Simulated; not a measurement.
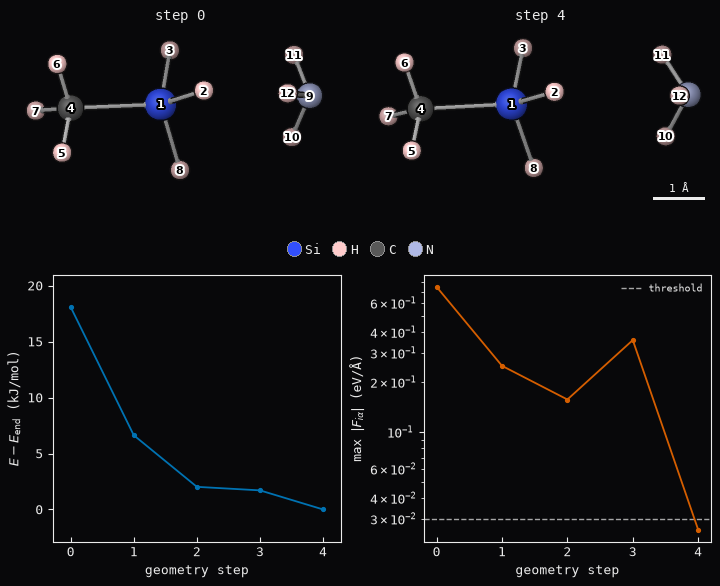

First and last geometry of a relaxation of CH9NSi, with the history of the run. Style: ball-and-stick. Shown at a tilt.

The run was meant to prepare an end point of a later path (reaction) calculation, from a guessed geometry; whether the relaxed structure still is that end point isn't judged here.

Theory: RKS PBE0/6-31G*. Settings: no spin polarisation; force threshold 0.03 eV/Å; at most 50 steps.

> What do the curves and the structures tell?

It converged. Over 4 geometry steps the energy falls by 18.1 kJ/mol. The largest force component goes from 0.75 to 0.026 eV/Å. The atom that moves furthest after the best rigid fit is H12 (0.65 Å). By element the largest moves are H 0.65 Å, N 0.41 Å, Si 0.21 Å, C 0.20 Å. Some distances before and after: Si1–H2 1.471 → 1.492 Å, N9–H12 1.033 → 1.017 Å, Si1–H3 1.485 → 1.492 Å. The run took 7.7 s on 1 thread of AMD EPYC 9R45 96-Core Processor (Zen 5), with other jobs on the host, peak memory 0.15 GiB.
